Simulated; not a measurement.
**Ba3PbO (Pm-3m): a soft mode frozen in**

Wanted: the energy along a soft mode of Ba3PbO (Pm-3m) and the structure at the end.

Main program and level: unnamed code; DFT PBEsol, scalar-relativistic, plane waves, PAW; PAW set soft_1.

**1. Starting point**

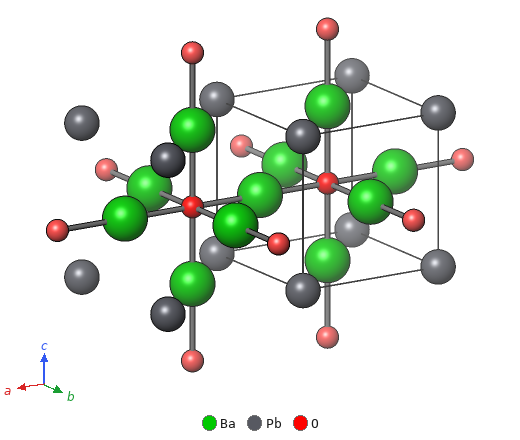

Start, viewed from a free direction; barium green, lead dark grey, oxygen red. 2×1×1 cells are drawn. Some periodic images of atoms are drawn too.

**2. Response at finite wavevector**

The cell comes from relaxations at this level that are not shown. Stability and thermal properties need the whole zone. Linear response on a 2×2×2 q mesh gives force constants as far as a supercell of that size would.

The input, input.yaml:

```yaml
crystal:
  lattice:
    - [5.4137135094, 0.0, 0.0]
    - [0.0, 5.4137135094, 0.0]
    - [0.0, 0.0, 5.4137135094]
  atoms:
    - { symbol: Ba, position: [0.0, 0.5, 0.5] }
    - { symbol: Ba, position: [0.5, 0.0, 0.5] }
    - { symbol: Ba, position: [0.5, 0.5, 0.0] }
    - { symbol: Pb, position: [0.0, 0.0, 0.0] }
    - { symbol: O, position: [0.5, 0.5, 0.5] }
kpoints:
  mp_grid: { grid: [8, 8, 8] }
hamiltonian:
  xc: pbesol
  pseudopotentials: { kind: paw, paw: { folder: soft_1 }, xc_functional: pbe }
scf:
  occupations: { method: methfessel_paxton, width: 0.2 }
output:
  eigenvalues: true
phonons:
  method: dfpt
  qmesh: [2, 2, 2]
  temperatures: { t_max: 1000, t_step: 50 }
  qpath:
    path:
      - [[0.0, 0.0, 0.0], [0.0, 0.5, 0.0], [0.5, 0.5, 0.0], [0.0, 0.0, 0.0], [0.5, 0.5, 0.5], [0.0, 0.5, 0.0]]
      - [[0.5, 0.5, 0.5], [0.5, 0.5, 0.0]]
    npoints: 10
```

The run is started by

```bash
$ dft run input.yaml --threads 4 --pin off --max-ram 10240MiB --backend cpu --events-out ev --progress --plain --runs-dir out
```

Numbers of over 12 decimals in the logs are rounded to 6 here.

Log:

```text
Engine: dft, aarch64-unknown-linux-gnu
Pseudopotentials: kind: paw
Pseudopotential: Ba, paw, valence charge 10, recommended cutoff 420 eV (normal), soft_1/Ba.paw
Pseudopotential: Pb, paw, valence charge 14, recommended cutoff 420 eV (normal), soft_1/Pb.paw
Pseudopotential: O, paw, valence charge 6, recommended cutoff 420 eV (normal), soft_1/O.paw
Functional definition: PBEsol
  exchange = pbesol_x
  correlation = pbesol_c
Crystal: 5 atoms, lattice volume = 158.667 Å³
Basis set: ecut = 420 eV, 3071 PW (Γ), exchange–correlation on 80×80×80 points (8 copies of the dense FFT grid, shifted against one another)
Bands: 30, of which v1, the nominal top of the filled ones, is band 25 counted from 1 (24 counted from 0)
Symmetry: 48 space group operations
k-points: 35 of 512
Non-local potential: Ba, projectors of the file, l = 0: 3, l = 1: 2, l = 2: 2, l = 3: 2
Non-local potential: Pb, projectors of the file, l = 0: 2, l = 1: 2, l = 2: 2, l = 3: 1
Non-local potential: O, projectors of the file, l = 0: 2, l = 1: 2, l = 2: 1
PAW form: soft (Blöchl's): semilocal exchange-correlation on the pseudo side does not see the compensation charge
PAW frozen core: Ba, regenerated for the run's functional, and the local potential with it (the file was generated under x = pbe(κ = 0.804, μ = 0.219515), c = pbe(β = 0.066725))
PAW frozen core: Pb, regenerated for the run's functional, and the local potential with it (the file was generated under x = pbe(κ = 0.804, μ = 0.219515), c = pbe(β = 0.066725))
PAW frozen core: O, regenerated for the run's functional, and the local potential with it (the file was generated under x = pbe(κ = 0.804, μ = 0.219515), c = pbe(β = 0.066725))
PAW one-centre angular grid: Ba, 194 points (default); XC on 64 Gauss nodes
PAW one-centre angular grid: Pb, 590 points (default); XC on 64 Gauss nodes
PAW one-centre angular grid: O, 110 points (default); XC on 64 Gauss nodes
Initial density: superposition of atomic densities (chi_scale 0.1, normalization cell, long waves kept (reshape's long-wave potential 0.00 eV rms))
Initial wavefunctions: pseudopotential atomic-orbital guess
Functional: x = pbesol(κ = 0.804, μ = 0.123457), c = pbesol(β = 0.046)
SCF iter   1: F=—  HF=-29914.602267 eV  |F-HF|=—  |Δ(HF+E_count)|=         —  Δρ=9.55e-2  dr2=1.76e1  ethr=3.10e-3  ⟨swp⟩=11.2  Hψ=12838  notcnv=0
automatic band count: the SCF goes on with 35 bands, as 30 were too few: they end inside the smearing window of the response
preconditioner: auto → Kerker (q_TF=auto, 2.251 Å⁻¹)  [metal: Δε(μ)=0.015 eV  Ē_g=12.243 eV  σ=0.200 eV  W_gap=0.06  n_scr=26 (ndim 8)  ℏωp=19.6 eV  f_vac=0.000  D(μ)=2.37/eV (n_scr^D=18)]
SCF iter   2: F=—  HF=-29911.444222 eV  |F-HF|=—  |Δ(HF+E_count)|=    3.16e0  S|Δr|=    0.00e0  Δρ=2.87e-2  dr2=2.18e0  ethr=3.10e-3  ⟨swp⟩=3.0  Hψ=2891  notcnv=0  defer=113
SCF iter   3: F=—  HF=-29911.003640 eV  |F-HF|=—  |Δ(HF+E_count)|=   4.41e-1  S|Δr|=    0.00e0  Δρ=7.66e-3  dr2=1.57e-1  ethr=3.10e-3  ⟨swp⟩=2.5  Hψ=2253  notcnv=0  defer=112
SCF iter   4: F=—  HF=-29910.978467 eV  |F-HF|=—  |Δ(HF+E_count)|=   2.52e-2  S|Δr|=    0.00e0  Δρ=1.83e-3  dr2=1.17e-2  ethr=3.14e-4  ⟨swp⟩=3.1  Hψ=2378  notcnv=0  defer=108
SCF iter   5: F=—  HF=-29910.976954 eV  |F-HF|=—  |Δ(HF+E_count)|=   1.51e-3  S|Δr|=    0.00e0  Δρ=7.01e-4  dr2=3.03e-3  ethr=2.34e-5  ⟨swp⟩=2.0  Hψ=1339  notcnv=0  defer=108
SCF iter   6: F=—  HF=-29910.976344 eV  |F-HF|=—  |Δ(HF+E_count)|=   6.10e-4  S|Δr|=    0.00e0  Δρ=2.82e-4  dr2=3.58e-4  ethr=6.05e-6  ⟨swp⟩=2.3  Hψ=1522  notcnv=0  defer=108
SCF iter   7: F=—  HF=-29910.976228 eV  |F-HF|=—  |Δ(HF+E_count)|=   1.16e-4  S|Δr|=    0.00e0  Δρ=1.73e-4  dr2=1.03e-4  ethr=7.15e-7  ⟨swp⟩=2.2  Hψ=1786  notcnv=0  defer=108
SCF iter   8: F=—  HF=-29910.976208 eV  |F-HF|=—  |Δ(HF+E_count)|=   2.02e-5  S|Δr|=    0.00e0  Δρ=3.92e-5  dr2=6.90e-6  ethr=2.07e-7  ⟨swp⟩=2.0  Hψ=1213  notcnv=0  defer=108
SCF iter   9: F=—  HF=-29910.976207 eV  |F-HF|=—  |Δ(HF+E_count)|=   1.20e-6  S|Δr|=    0.00e0  Δρ=6.86e-6  dr2=8.30e-8  ethr=1.38e-8  ⟨swp⟩=2.5  Hψ=1765  notcnv=0  defer=108
SCF iter  10: F=—  HF=-29910.976206 eV  |F-HF|=—  |Δ(HF+E_count)|=   1.19e-6  S|Δr|=    0.00e0  Δρ=1.36e-6  dr2=3.39e-9  ethr=1.66e-10  ⟨swp⟩=2.2  Hψ=1711  notcnv=0  defer=108
SCF iter  11: F=—  HF=-29910.976206 eV  |F-HF|=—  |Δ(HF+E_count)|=  2.36e-10  S|Δr|=    0.00e0  Δρ=2.68e-7  dr2=1.35e-10  ethr=6.78e-12  ⟨swp⟩=2.0  Hψ=1852  notcnv=0  defer=108
SCF iter  12: F=-29910.976206 eV  HF=-29910.976206 eV  |F-HF|=3.64e-12  |Δ(HF+E_count)|=  3.64e-12  S|Δr|=    0.00e0  Δρ=6.83e-8  dr2=8.81e-12  ethr=1.00e-12  ⟨swp⟩=13.9  Hψ=8094  notcnv=0
SCF 1 converged in 12 iterations: F = -29910.976206 eV  dr2 = 8.81e-12
  greatest PAW one-centre occupation: 0.976 electrons in one spin orbital (limit 2), on the Pb atom at site 3 (counted from 0), in its partial waves of l = 2
Initial density: read from a saved state, or passed on in memory by an earlier SCF of this step, an earlier step, the calling program or the single point that the run made first
iter 1 solved again at ethr=3.23e-7 eV; its pass at ethr=3.10e-3 eV (dr2=1.61e-4 eV) is discarded
SCF iter   1: F=—  HF=-29910.976206 eV  |F-HF|=—  |Δ(HF+E_count)|=         —  Δρ=4.40e-7  dr2=3.85e-10  ethr=3.23e-7  ⟨swp⟩=3.8  Hψ=8443  notcnv=0
eigensolver tolerance schedule: the retry pair's looser diagonalisation over-reported the residual by 419301.05 of it (diagonalisation noise at an unbounded share of the residual, at the tolerance the schedule requests for it); recorded, not acted on — ethr = c·dr2/N_el stays at c = 1.0e-1
preconditioner: auto → Kerker (q_TF=auto, 2.251 Å⁻¹)  [metal: Δε(μ)=0.104 eV  Ē_g=12.363 eV  σ=0.200 eV  W_gap=0.38  n_scr=26 (ndim 8)  ℏωp=19.6 eV  f_vac=0.000  D(μ)=0.46/eV (n_scr^D=0)]
SCF iter   2: F=—  HF=-29910.976206 eV  |F-HF|=—  |Δ(HF+E_count)|=   7.23e-7  S|Δr|=    0.00e0  Δρ=2.49e-7  dr2=9.86e-11  ethr=1.00e-12  ⟨swp⟩=4.2  Hψ=3085  notcnv=0
SCF iter   3: F=—  HF=-29910.976206 eV  |F-HF|=—  |Δ(HF+E_count)|=  1.09e-11  S|Δr|=    0.00e0  Δρ=1.19e-7  dr2=2.42e-11  ethr=1.00e-12  ⟨swp⟩=1.0  Hψ=1050  notcnv=0
SCF iter   4: F=—  HF=-29910.976206 eV  |F-HF|=—  |Δ(HF+E_count)|=  7.28e-12  S|Δr|=    0.00e0  Δρ=8.00e-8  dr2=1.17e-11  ethr=1.00e-12  ⟨swp⟩=2.3  Hψ=2060  notcnv=0
SCF iter   5: F=-29910.976206 eV  HF=-29910.976206 eV  |F-HF|=1.82e-11  |Δ(HF+E_count)|=  7.28e-12  S|Δr|=    0.00e0  Δρ=1.52e-8  dr2=6.28e-13  ethr=1.00e-12  ⟨swp⟩=3.0  Hψ=2165  notcnv=0
SCF 2 converged in 5 iterations: F = -29910.976206 eV  dr2 = 6.28e-13
phonons: the bands overlap, so this run is a metal and interpolates without the dipole-dipole term. If the crystal is really an insulator or semiconductor, its LO-TO splitting is missing
NSCF: frozen V_eff on 35 k-points
WARN: eigensolver did not converge in 10 slots of this pass, the one above among them; of largest residual over every band (k=34): 1 band(s) unlocked (lowest unlocked band 34, counted from 0; max residual 3.45e-4 eV among the unlocked bands, 3.45e-4 eV over every band); of lowest unlocked band (k=3): band 34
NSCF: frozen V_eff on 125 k-points
DFPT response loops at q = (0, 0, 0) (fractional): preconditioner auto → Kerker (q_TF=auto, 2.251 Å⁻¹) (partly filled bands, converged f_vac=0.000); β = 1.00, the filter's whole step (`scf.mixing.beta` (0.50) is not read by the response loops under this deck's `scf.mixing.preconditioner`; to damp them name `kerker` or `kerker_dos`, under which they read `scf.mixing.beta`, and type it under 1.00, their step now; both keys bind the ground state too); Broyden in place of MSR1
NSCF: frozen V_eff on 250 k-points
DFPT response loops at q = (0, 0, -0.5) (fractional): mixed as the last ones told, above
NSCF: frozen V_eff on 250 k-points
DFPT response loops at q = (0, -0.5, -0.5) (fractional): mixed as the last ones told, above
NSCF: frozen V_eff on 250 k-points
DFPT response loops at q = (-0.5, -0.5, -0.5) (fractional): mixed as the last ones told, above
SCF converged after 12 iterations
Stability not checked: this state was not tested for a lower state beside it, because cold or Methfessel-Paxton smearing, or corrected tetrahedra, fill the levels in a way that the test cannot read (fill_not_monotonic; see scf.lower_state_search)
Free energy (F): -29910.976206 eV
Harris-Foulkes:  -29910.976206 eV  (|F-HF|=3.64e-12)
Internal energy: -29910.979865 eV  (E = F + TS)
E sigma→0 (E₀):  -29910.977120 eV
Entropy (-TS):   0.003659 eV (0.732 meV/atom)
Fermi energy:    9.695484 eV
--- Per-component energies (eV) ---
  E_band       = -159.263017
  E_kinetic    = 943.365577
  E_local      = -2419.919661  (includes V_loc(G=0)·N_el)
  E_nonlocal   = 644.474138
  E_hartree    = 868.044351
  E_xc         = -864.364902
  E_vxc        = -613.779265  (∫ρ·V_xc dr)
  E_paw        = -25735.005023  (= ΣΔE_a)
  E_vpaw       = -449.493224  (= ΣTr[D̂ρ^β])
  E_aug_tail   = 0.000730  (compensation charges beyond the density's cutoff)
  E_ewald      = -3348.126844
  E_core_change = 0.551771  (= ΣΔE_core)
  E_smearing   = 0.003659  (= −TS)
  E_closure    = -0.000000  (closes the sum)
  Σ components = -29910.976206   (vs F -29910.976206, Δ=0.00e0)
--- Band table (eV; the first three rows and the last of 35) ---
  k-point 0: bands = [... 21 lower, 6.9764, 9.5505, 9.5505, 9.8106, 9.8106, 9.8106, 10.2757, 10.2757, ... 6 higher]
  k-point 1: bands = [... 21 lower, 6.9601, 9.0825, 9.6501, 9.6501, 9.6927, 9.8525, 10.1869, 10.5106, ... 6 higher]
  k-point 2: bands = [... 21 lower, 6.9244, 8.3019, 9.3921, 9.3921, 9.9661, 10.0956, 10.5287, 11.0442, ... 6 higher]
  k-point 34: bands = [... 21 lower, 5.3068, 9.6452, 9.6452, 9.6452, 10.6970, 10.6970, 10.6970, 11.9388, ... 6 higher]
--- Phonons (Γ-DFPT): 4 representative perturbations + reference (Σ response iterations 12) ---
  ASR residual: 6.870e-5 → 0.000e0 eV/Å²; symmetrization residual: 7.020e-6 eV/Å²
  ASR residual per site (eV/Å²): 7.50e-6 7.50e-6 7.50e-6 1.23e-5 6.87e-5
  Γ frequencies (cm⁻¹): 0.00 0.00 0.00 41.36 41.36 41.36 53.49 53.49 53.49 107.18 107.18 107.18 155.20 155.20 155.20
--- Phonons (arbitrary-q DFPT): 4 irreducible q on the 2×2×2 mesh ---
  q = [0.0000, 0.0000, 0.0000] (star 1, of the zone-centre solve; hermiticity 3.55e-6, symmetrization 6.57e-12): -0.00 -0.00 -0.00 41.36 41.36 41.36 53.49 53.49 53.49 107.18 107.18 107.18 155.20 155.20 155.20
  q = [0.0000, 0.0000, -0.5000] (star 3, 9 solved perturbations in 975 linear systems a pass and spin channel, the states on 125 of 512 k-point pairs; hermiticity 3.10e-6, symmetrization 5.10e-12): 39.36 39.36 44.97 44.97 56.72 61.43 68.49 68.49 83.22 97.87 97.87 106.31 165.70 165.70 284.27
  q = [0.0000, -0.5000, -0.5000] (star 3, 9 solved perturbations in 975 linear systems a pass and spin channel, the states on 125 of 512 k-point pairs; hermiticity 3.73e-6, symmetrization 4.25e-13): 17.53 54.67 55.50 55.50 57.31 62.75 62.75 66.93 66.93 87.87 99.45 133.82 173.09 274.14 274.14
  q = [-0.5000, -0.5000, -0.5000] (star 1, 4 solved perturbations in 350 linear systems a pass and spin channel, the states on 125 of 512 k-point pairs; hermiticity 3.51e-6, symmetrization 3.49e-12): -14.06 -14.06 -14.06 48.67 48.67 48.67 53.10 53.10 96.86 96.86 96.86 154.61 281.81 281.81 281.81
  sum rule: each row above includes the acoustic sum rule's correction from the zone centre's row sums; it moved no ω² by more than (1.08 cm⁻¹)²
  mesh force constants: q→R imaginary residual 5.29e-18; ASR residual 6.870e-5 → 0.000e0 eV/Å²; symmetrization residual 2.220e-15 eV/Å²
  interpolated dispersion: 62 rows × 15 modes
  density of states and harmonic sums: on the 12×12×12 q-mesh, interpolated from the force constants of a 2×2×2 supercell (no non-analytic term)
  largest difference from the sums on the solved wave vectors: F 2.14e-1 eV, S 2.76e-4 and C_V 6.21e-5 eV/K
  zero-point energy: 0.090700 eV/cell   skipped modes (ω ≤ 0): 12, of them read as no rigid motion or as one in doubt: 9 (2.720e-2 modes/cell left out, lowest -14.06 cm⁻¹)   left out of the sums: 1.93e-3 of the cell's modes: C_V's classical limit lies that fraction below 3 k_B per atom; for a crystal, a wire or a layer, F and S can be off by more, and a phonons.interpolated_qmesh denser along its periods is the remedy for the sampling
```

The job ended after 7.6 min (4 threads of Arm Neoverse V1, shared host; peak memory 2 GiB).

Numbers from this step:

```yaml
volume_per_atom: 31.73 Å³
gap_on_the_k_mesh: 0 eV
sum_rule_residual_before_enforcement: 6.87e-5 eV/Å²
lowest_frequency_on_the_path: -14.06 cm⁻¹
point_group: m-3m
highest_frequency_on_the_path_or_at_a_solved_wavevector: 284.3 cm⁻¹
highest_optical_mode_at_the_zone_centre_no_lo_to_term: 155.2 cm⁻¹
lowest_optical_zone_centre_mode: 41.36 cm⁻¹
lowest_mode_on_the_q_mesh_acoustic_modes_at_gamma_apart: -14.06 cm⁻¹
```

Frequencies (cm⁻¹) solved at each irreducible wavevector; negative means imaginary. Frequencies by wavevector, by row:

```
q in reciprocal lattice units  star  mode 1  mode 2  mode 3  mode 4  mode 13  mode 14  mode 15
                        0 0 0     1       0       0       0    41.4    155.2    155.2    155.2
                     0 0 -0.5     3    39.4    39.4      45      45    165.7    165.7    284.3
                  0 -0.5 -0.5     3    17.5    54.7    55.5    55.5    173.1    274.1    274.1
               -0.5 -0.5 -0.5     1   -14.1   -14.1   -14.1    48.7    281.8    281.8    281.8
```

Interpolated from a 2×2×2 q mesh. Phonon branches along the path, in cm⁻¹:

```
    point  branch 1  branch 2  branch 3  branch 4  branch 12  branch 13  branch 14  branch 15
        Γ         0         0         0        41        107        155        155        155
        X        39        39        45        45        106        166        166        284
        M        18        55        56        56        134        173        274        274
        Γ         0         0         0        41        107        155        155        155
        R       -14       -14       -14        49        155        282        282        282
        X        39        39        45        45        106        166        166        284
jump to R       -14       -14       -14        49        155        282        282        282
        M        18        55        56        56        134        173        274        274
```

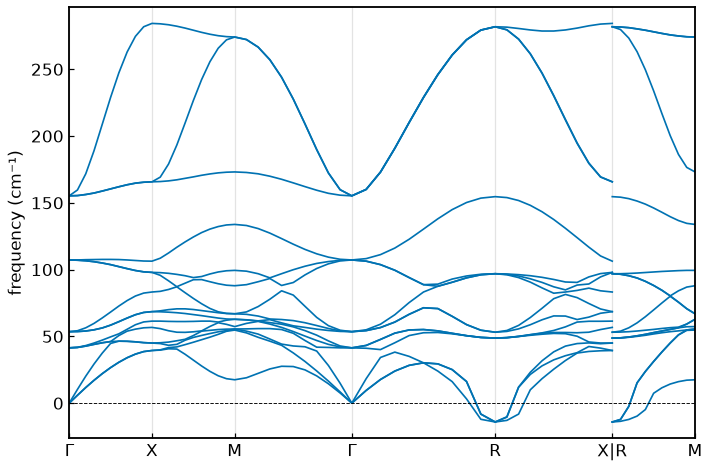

Phonon branches along the path.

Symmetry leaves 4 wavevectors to solve. The lowest mode among them, the acoustic zeros apart, lies at q = (-0.5, -0.5, -0.5) and is imaginary, 14.1i cm⁻¹, so the energy falls along it.

**3. The mode frozen in, largest atomic shift 0 Å**

The mode followed lies at q = (-0.5, -0.5, -0.5) with frequency 14.1i cm⁻¹ and is 3-fold degenerate, the softest among the wavevectors solved. At small amplitude the distorted cell has space group no. 140 by a symmetry search on the positions. The undistorted cell that holds it gives the zero of energy on the same k mesh.

System of this step: Ba3PbO. Symmetry: Pm-3m, No. 221, cubic system. Conventional cell: a = 5.414 Å, b = 5.414 Å, c = 5.414 Å, α = 90.00°, β = 90.00°, γ = 90.00°. Nearest to Ba lie 2 O at 2.71 Å. Pb has 12 Ba at 3.83 Å nearest. Nearest to O lie 6 Ba at 2.71 Å. Farther neighbours and most contacts between anions are not listed.

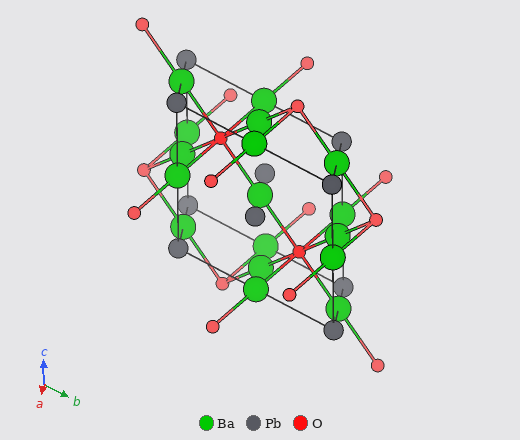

The cell of this step (barium green, lead dark grey, oxygen red). Some periodic images of atoms are drawn too.

input.yaml, the sections that differ from step 2:

```yaml
crystal:
  lattice:
    - [5.4137135094, 5.4137135094, 0.0]
    - [5.4137135094, 0.0, 5.4137135094]
    - [5.4137135094, 0.0, -5.4137135094]
  atoms:
    - { symbol: Ba, position: [0.5, 0.0, 0.5] }
    - { symbol: Ba, position: [0.5, 0.5, 0.0] }
    - { symbol: Ba, position: [0.0, 0.0, 0.5] }
    - { symbol: Ba, position: [0.0, 0.5, 0.0] }
    - { symbol: Ba, position: [0.5, 0.5, 0.5] }
    - { symbol: Ba, position: [0.5, 0.0, 0.0] }
    - { symbol: Pb, position: [0.0, 0.5, 0.5] }
    - { symbol: Pb, position: [0.0, 0.0, 0.0] }
    - { symbol: O, position: [0.5, 0.25, 0.75] }
    - { symbol: O, position: [0.5, 0.75, 0.25] }
output:
  forces: true
  stress: true
  eigenvalues: true
# kpoints, hamiltonian, scf: as in step 2
# phonons: removed
```

Log:

```text
[...]
Crystal: 10 atoms, lattice volume = 317.333 Å³
Basis set: ecut = 420 eV, 6183 PW (Γ), exchange–correlation on 108×108×108 points (8 copies of the dense FFT grid, shifted against one another)
Bands: 60, of which v1, the nominal top of the filled ones, is band 50 counted from 1 (49 counted from 0)
Symmetry: 96 space group operations
[...]
k-points: 29 of 512
[...]
k-point 0: bands = [... 46 lower, 9.6477, 9.6477, 9.6477, 9.8093, 9.8093, 9.8093, 10.2786, 10.2786, ... 6 higher]
  k-point 1: bands = [... 46 lower, 9.4372, 9.4401, 9.5377, 9.5377, 9.8432, 9.8432, 10.1678, 10.5137, ... 6 higher]
  k-point 2: bands = [... 46 lower, 9.2498, 9.2498, 9.3365, 9.3365, 10.0083, 10.0083, 10.4278, 10.9924, ... 6 higher]
  k-point 28: bands = [... 46 lower, 8.7490, 8.7490, 8.8096, 8.8096, 10.7502, 10.7502, 11.1061, 11.1061, ... 6 higher]
[key lines of the parts left out:]
SCF converged after 9 iterations
Free energy (F): -59821.952937 eV
Fermi energy:    9.680450 eV
P = ⅓ Tr σ = 0.0127 GPa (0.127 kbar)
```

Elapsed: 14 s, on 4 threads; peak memory 1.1 GiB; 53 s of CPU time.

Numbers from this step:

| Item | Value |
| --- | --- |
| pressure | 0.01272 GPa |
| energy from the undistorted cell | 0 meV/atom |

The run ends at a pressure of 0.01 GPa.

**4. The mode frozen in, largest atomic shift 0.14 Å**

The atoms are moved along the unstable eigenvector, the largest shift by 0.14 Å, with the cell fixed.

input.yaml, the sections that differ from step 3:

```yaml
crystal:
  lattice:
    - [5.4137135094, 5.4137135094, 0.0]
    - [5.4137135094, 0.0, 5.4137135094]
    - [5.4137135094, 0.0, -5.4137135094]
  atoms:
    - { symbol: Ba, position: [0.5, 0.0129301264, 0.4870698736] }
    - { symbol: Ba, position: [0.5, 0.4870698736, 0.0129301264] }
    - { symbol: Ba, position: [0.0, 0.0, 0.5] }
    - { symbol: Ba, position: [0.0, 0.5, 0.0] }
    - { symbol: Ba, position: [0.5, 0.5129301264, 0.5129301264] }
    - { symbol: Ba, position: [0.5, -0.0129301264, -0.0129301264] }
    - { symbol: Pb, position: [0.0, 0.5, 0.5] }
    - { symbol: Pb, position: [0.0, 0.0, 0.0] }
    - { symbol: O, position: [0.5, 0.25, 0.75] }
    - { symbol: O, position: [0.5, 0.75, 0.25] }
# kpoints, hamiltonian, scf, output: as in step 3
```

Log:

```text
[...]
Crystal: 10 atoms, lattice volume = 317.333 Å³
Basis set: ecut = 420 eV, 6183 PW (Γ), exchange–correlation on 108×108×108 points (8 copies of the dense FFT grid, shifted against one another)
Bands: 60, of which v1, the nominal top of the filled ones, is band 50 counted from 1 (49 counted from 0)
Symmetry: 16 space group operations
[...]
k-points: 59 of 512
[...]
k-point 0: bands = [... 46 lower, 9.5972, 9.5972, 9.6593, 9.8585, 9.8743, 9.8743, 10.2253, 10.2253, ... 6 higher]
  k-point 1: bands = [... 46 lower, 9.4205, 9.4445, 9.5447, 9.5454, 9.8736, 9.8834, 10.1792, 10.4740, ... 6 higher]
  k-point 2: bands = [... 46 lower, 9.2197, 9.2517, 9.3302, 9.3567, 10.0260, 10.0345, 10.4431, 10.9349, ... 6 higher]
  k-point 58: bands = [... 46 lower, 8.4739, 8.5396, 9.1193, 9.1193, 10.2208, 11.0116, 11.4608, 11.4608, ... 6 higher]
[key lines of the parts left out:]
SCF converged after 9 iterations
Free energy (F): -59821.956092 eV
Fermi energy:    9.702144 eV
P = ⅓ Tr σ = 0.0126 GPa (0.126 kbar)
```

Elapsed: 28 s, on 4 threads; peak memory 1.3 GiB.

Numbers from this step:

```
pressure                         : 0.01258 GPa
energy from the undistorted cell : -0.283 meV/atom
```

The energy, extrapolated to zero smearing, is -0.28 meV/atom against the undistorted cell.

The run ends at a pressure of 0.01 GPa, with forces up to 0.0067 eV/Å.

(Part 1 of 3 ends here.)

[Logs are printed without paths, hosts, clocks, repeated set-up lines and the standing remarks that a program may print on its own settings, such as how far it seeks lower states.]

[Hosts, paths, dates, database ids (printed as entryN), source tags and the programs' standing remarks are cut or masked in the printed files.]
